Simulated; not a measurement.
A series of calculations on CH7BFNSi

Part 1: Relaxation

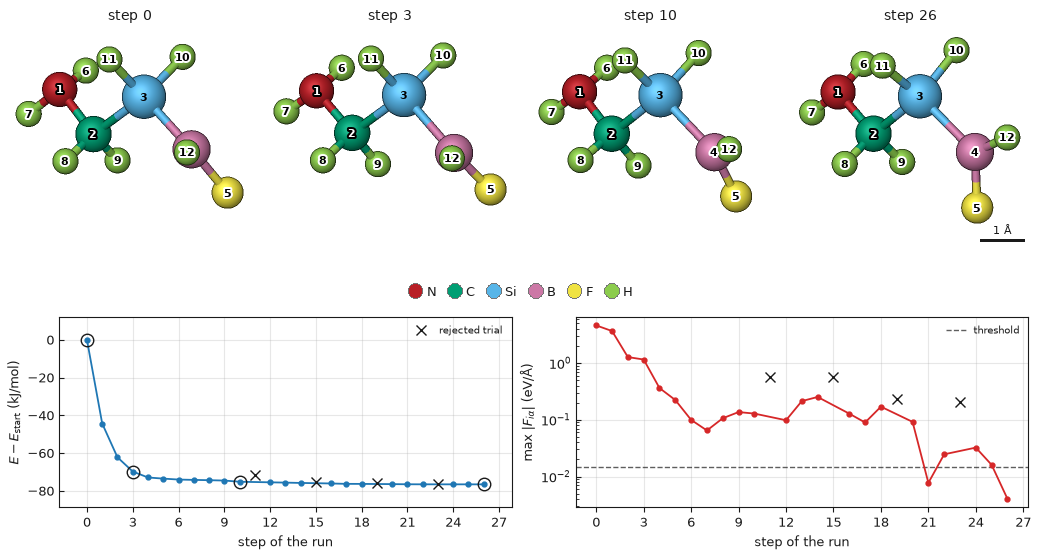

Frames of a relaxation of CH₇BFNSi, marked on the history of the run. The picture is a ball-and-stick view, seen from a free direction.

The run was meant to prepare an end point of a later path (inversion) calculation, from a guessed geometry; whether the relaxed structure still is that end point isn't judged here.

Method: RKS PBE0/def2-SVP. Set-up: no spin polarisation; force threshold 0.015 eV/Å; at most 40 steps.

**Describe the path.**

H12 moves most after the best rigid fit: 1.02 Å. Largest moves by element: H 1.02 Å, F 0.86 Å, N 0.15 Å, B 0.11 Å, C 0.11 Å, Si 0.10 Å. Near-neighbour distances that change, for instance: Si3–B4 1.887 → 2.039 Å, B4–F5 1.460 → 1.325 Å, N1–H7 1.093 → 1.018 Å, C2–Si3 1.854 → 1.897 Å. Among the angles between lasting bonds that change: C2–N1–H7 104.8° → 111.1°, N1–C2–H9 109.6° → 115.8°, H6–N1–H7 101.3° → 106.4°. Among other motions, groups turn about Si3–B4 by about 55°. Over 22 accepted moves (26 points after the start) the energy falls by 76.5 kJ/mol. Largest force component: 4.6 eV/Å at the start, 0.0041 eV/Å at the end. The line search rejected the trial steps at points 11, 15, 19, 23 of the run, counted from 0. The forces were under the threshold at step 21 (counted from 0), but the run went on from there. The run took 71 s on 2 threads of Arm Neoverse V2, with other jobs on the host, peak memory 0.23 GiB. From step 0 to 3: H12 moves most (0.21 Å), energy −69.7 kJ/mol. From step 3 to 10: H12 moves most (0.46 Å), energy −5.42 kJ/mol. From step 10 to 26: F5 moves most (0.63 Å), energy −1.38 kJ/mol.

| step | E − E(0), kJ/mol | largest force component, eV/Å | note |
| --- | --- | --- | --- |
| 0 | 0.00 | 4.6211 |  |
| 1 | -44.32 | 3.6781 |  |
| 2 | -62.20 | 1.2781 |  |
| 3 | -69.73 | 1.1574 |  |
| 4 | -72.89 | 0.3636 |  |
| 5 | -73.49 | 0.2234 |  |
| 6 | -73.98 | 0.0998 |  |
| 7 | -74.17 | 0.0649 |  |
| 8 | -74.33 | 0.1067 |  |
| 9 | -74.52 | 0.1371 |  |
| 10 | -75.15 | 0.1289 |  |
| 11 | -71.40 | 0.5592 | rejected |
| 12 | -75.45 | 0.0983 |  |
| 13 | -75.61 | 0.2141 |  |
| 14 | -75.78 | 0.2530 |  |
| 15 | -75.04 | 0.5806 | rejected |
| 16 | -76.06 | 0.1285 |  |
| 17 | -76.27 | 0.0897 |  |
| 18 | -76.29 | 0.1706 |  |
| 19 | -75.91 | 0.2318 | rejected |
| 20 | -76.41 | 0.0921 |  |
| 21 | -76.48 | 0.0077 |  |
| 22 | -76.51 | 0.0247 |  |
| 23 | -76.31 | 0.2036 | rejected |
| 24 | -76.52 | 0.0324 |  |
| 25 | -76.53 | 0.0161 |  |
| 26 | -76.53 | 0.0041 |  |

Part 2: Relaxation

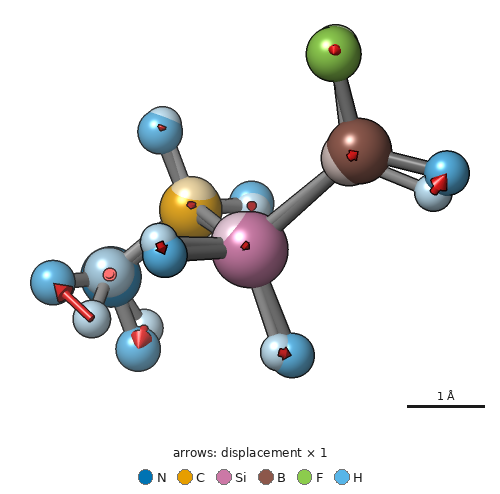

This is a relaxation of CH7BFNSi. The starting structure is drawn faded, the final one solid; red arrows show the displacements, at their true length. The two geometries are superimposed by the best rigid fit.

The picture is a ball-and-stick view, seen from a free direction.

The run was meant to prepare an end point of a later path (inversion) calculation, from a guessed geometry; whether the relaxed structure still is that end point isn't judged here.

Theory: RKS PBE0/def2-SVP.

Input
```yaml
crystal:
  periodic: [false, false, false]
  atoms:
    - { symbol: "N", position_ang: [0.1116, 1.4682, 1.4717] }
    - { symbol: C, position_ang: [-0.5004, 0.7482, 0.3501] }
    - { symbol: Si, position_ang: [0.5438, -0.7383, -0.0184] }
    - { symbol: B, position_ang: [-0.113, -1.7408, -1.476] }
    - { symbol: F, position_ang: [-0.3633, -1.1348, -2.7802] }
    - { symbol: H, position_ang: [1.04992, 1.06363, 1.66227] }
    - { symbol: H, position_ang: [-0.44681, 1.13981, 2.35172] }
    - { symbol: H, position_ang: [-1.4761, 0.413, 0.6118] }
    - { symbol: H, position_ang: [-0.5574, 1.4028, -0.5175] }
    - { symbol: H, position_ang: [1.9313, -0.2924, -0.3467] }
    - { symbol: H, position_ang: [0.6359, -1.5902, 1.2138] }
    - { symbol: H, position_ang: [-0.4939, -2.8666, -1.2917] }
basis:
  gaussian: { orbitals: def2-SVP }
hamiltonian:
  xc: pbe0
relax:
  f_tol: 0.015
  max_steps: 40
```

Command:
```bash
dft run input.yaml --threads 2 --pin off --max-ram 3072MiB --backend cpu --events-out ev --progress --plain --runs-dir out
```

### Which element moves most?

Hydrogen: up to 0.77 Å, against 0.19 Å for nitrogen.

### What did the optimiser do to the structure, and how much energy did it gain?

Over 11 accepted moves (12 points after the start) the energy falls by 20.4 kcal/mol. The largest force component goes from 4.6 to 0.0093 eV/Å. The line search rejected the trial step at point 9 of the run, counted from 0. The largest move after the best rigid fit is that of H6, 0.77 Å. Largest moves by element: H 0.77 Å, N 0.19 Å, B 0.17 Å, F 0.14 Å, Si 0.12 Å, C 0.10 Å. Among the contacts that change: Si3–B4 1.887 → 2.041 Å, B4–F5 1.460 → 1.325 Å, N1–H7 1.093 → 1.018 Å, C2–Si3 1.854 → 1.916 Å. Among the angles between lasting bonds that change: N1–C2–Si3 108.1° → 115.3°, Si3–B4–H12 119.3° → 125.5°, C2–N1–H7 104.8° → 110.7°. Among other motions, groups turn about N1–C2 by about 45°.

Part 3: Path

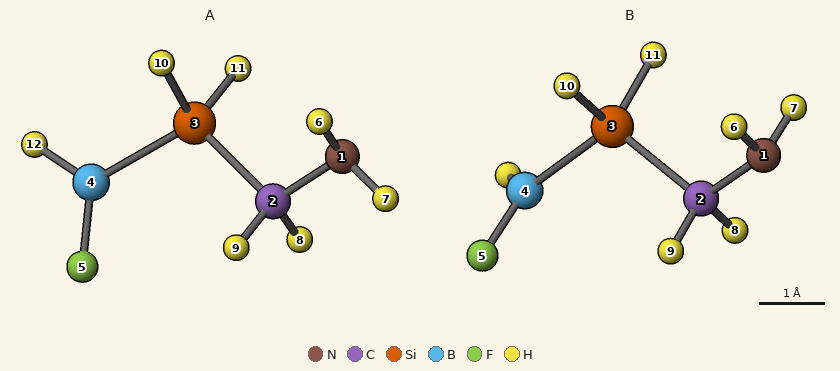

The two relaxed end points of a path for CH₇BFNSi. A ball-and-stick model, seen at a tilt.

Method: RKS PBE0/def2-SVP.

The input:
```yaml
crystal:
  periodic: [false, false, false]
  atoms:
    - { symbol: "N", position_ang: [0.090389, 1.61174, 1.451749] }
    - { symbol: C, position_ang: [-0.463624, 0.852151, 0.345399] }
    - { symbol: Si, position_ang: [0.495072, -0.76065, 0.066408] }
    - { symbol: B, position_ang: [-0.154735, -1.802017, -1.561122] }
    - { symbol: F, position_ang: [-1.116735, -1.311798, -2.329541] }
    - { symbol: H, position_ang: [1.040531, 1.911486, 1.243003] }
    - { symbol: H, position_ang: [-0.447625, 2.4596, 1.620897] }
    - { symbol: H, position_ang: [-1.498402, 0.553744, 0.591607] }
    - { symbol: H, position_ang: [-0.535875, 1.391529, -0.625172] }
    - { symbol: H, position_ang: [1.948163, -0.438354, -0.148486] }
    - { symbol: H, position_ang: [0.425807, -1.641576, 1.276568] }
    - { symbol: H, position_ang: [0.294133, -2.881154, -1.89721] }
basis:
  gaussian: { orbitals: def2-SVP }
hamiltonian:
  xc: pbe0
neb:
  order_check: false
  images: 5
  f_tol: 0.05
  max_iterations: 60
  initial_path: idpp
  final_atoms:
    - { symbol: "N", position_ang: [-0.07332223, 1.83854459, 1.29621754] }
    - { symbol: C, position_ang: [-0.54735944, 0.93247162, 0.25948199] }
    - { symbol: Si, position_ang: [0.51165586, -0.64359291, 0.00048162] }
    - { symbol: B, position_ang: [-0.16899529, -1.85528181, -1.4945147] }
    - { symbol: F, position_ang: [-0.29241089, -1.34941071, -2.71316658] }
    - { symbol: H, position_ang: [0.87772681, 2.14386171, 1.0985541] }
    - { symbol: H, position_ang: [-0.0356424, 1.36535691, 2.19713836] }
    - { symbol: H, position_ang: [-1.58722254, 0.64035617, 0.4853879] }
    - { symbol: H, position_ang: [-0.6068706, 1.47576901, -0.69929289] }
    - { symbol: H, position_ang: [1.90867182, -0.19861336, -0.33100552] }
    - { symbol: H, position_ang: [0.58960904, -1.38659222, 1.30141974] }
    - { symbol: H, position_ang: [-0.49874115, -3.018168, -1.36660157] }
```

Run as
```bash
dft run input.yaml --threads 2 --pin off --max-ram 3072MiB --backend cpu --events-out ev --progress --plain --runs-dir out
```

What barrier does the band find between them, and by what path?

The highest point, image 3, lies 0.196 eV above the start and 0.176 eV above the end; the end is at +0.020 eV relative to the start. The motion is an umbrella inversion at N1. No bond forms or breaks between the ends. Bond angles that change up to the highest image, for instance: H6–N1–H7 106.4° → 117.2°, C2–N1–H6 110.7° → 121.2°. The band converged in 34 iterations, with a climbing image at the top.

Energies of the converged images:

```json
{"image": "0", "path (Å)": "0.00", "E (eV)": "0.000"}
{"image": "1", "path (Å)": "0.23", "E (eV)": "0.005"}
{"image": "2", "path (Å)": "0.46", "E (eV)": "0.099"}
{"image": "3", "path (Å)": "0.69", "E (eV)": "0.196"}
{"image": "4", "path (Å)": "1.45", "E (eV)": "0.040"}
{"image": "5", "path (Å)": "2.20", "E (eV)": "0.015"}
{"image": "6", "path (Å)": "2.95", "E (eV)": "0.020"}
```

The geometry at the top of the path:

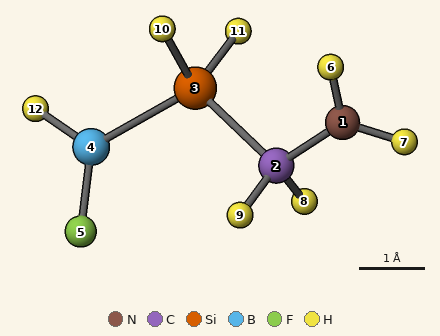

The run took 5.8 min on 2 threads of Arm Neoverse V2, on a shared host, peak memory 0.24 GiB.
